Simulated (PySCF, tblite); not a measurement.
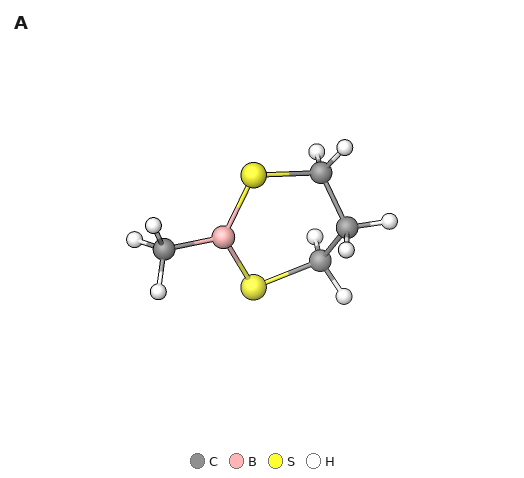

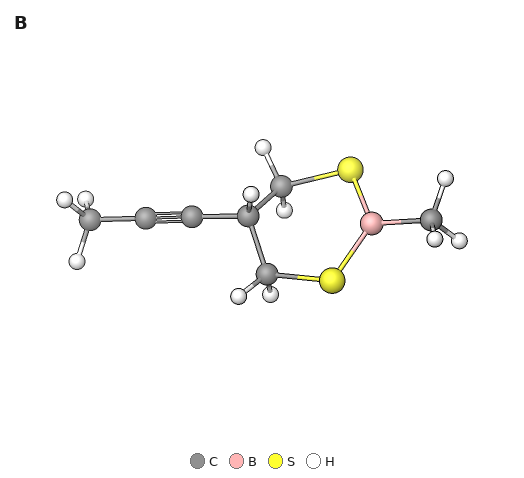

Two related species, optimised with GFN2-xTB; properties computed with PySCF 2.14.0. Both: charge 0, singlet.

**Identify both.**

A is C4H9BS2 (CB1SCCCS1), B is C7H11BS2 (CC#CC1CSB(C)SC1).

Compare them. With PBE0/pcSseg-1: dipole moment (D), HOMO–LUMO gap (eV), HOMO energy (Kohn–Sham orbital) (eV), shielding of B (ppm), Hirshfeld charge of B (e), IAO charge of B (e). With GFN2-xTB: mean B–C length (Å), mean B–S length (Å).

```csv
quantity,A,B
dipole moment (D),2.56,2.99
HOMO–LUMO gap (eV),6.63,6.58
HOMO energy (Kohn–Sham orbital) (eV),−6.85,−6.85
shielding of B (ppm),40.2,40.5
Hirshfeld charge of B (e),0.07,0.08
IAO charge of B (e),−0.09,−0.09
mean B–C length (Å),1.585,1.585
mean B–S length (Å),1.789,1.790
```

Each is one conformer, and GFN2-xTB frequency runs at these geometries show minima.

The geometry is semi-empirical. Around B such bond lengths and angles can be off by a tenth of an ångström or more and by several degrees, and values that hang on the shape move with them.

Wall time of the runs with 16 to 21 atoms in the input: PBE0/pcSseg-1 NMR shielding in PySCF (2 runs), 60 to 96 s each. They ran on one thread of Arm Neoverse N1. The times give a sense of scale. The hosts were shared with other jobs, which can slow a run.
